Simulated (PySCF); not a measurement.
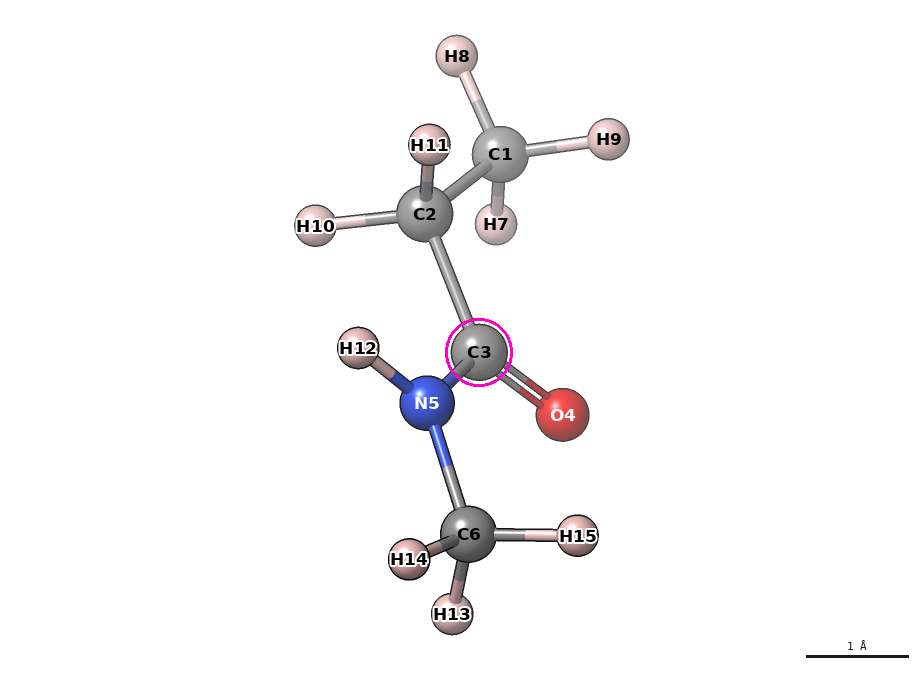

Orthographic view. Depth is shown by fading: the farther an atom, the more it takes the colour of the background. The computed structure is the end point of a PBE0-D3(BJ)/def2-SVP optimisation. No frequency run is at hand to confirm it as a minimum.

**Name the neighbours of the circled atom.**

The circled atom is C3; it is bonded to C2, O4, N5.

**Which atom is farthest from the viewer?**

H7, 2.5 Å behind the mean position.

**Of C3 and N5, which is nearer the viewer?**

N5; the bond to C3 points away from the viewer, so it looks shorter than its 1.36 Å.

**What is the shortest path along bonds from the circled atom to H13?**

C3–N5–C6–H13, 3 bonds; through space the two are 2.74 Å apart.

The PBE0-D3(BJ)/def2-SVP geometry optimisation behind this (15 atoms in its input) took 48 s on one thread (processor not recorded).
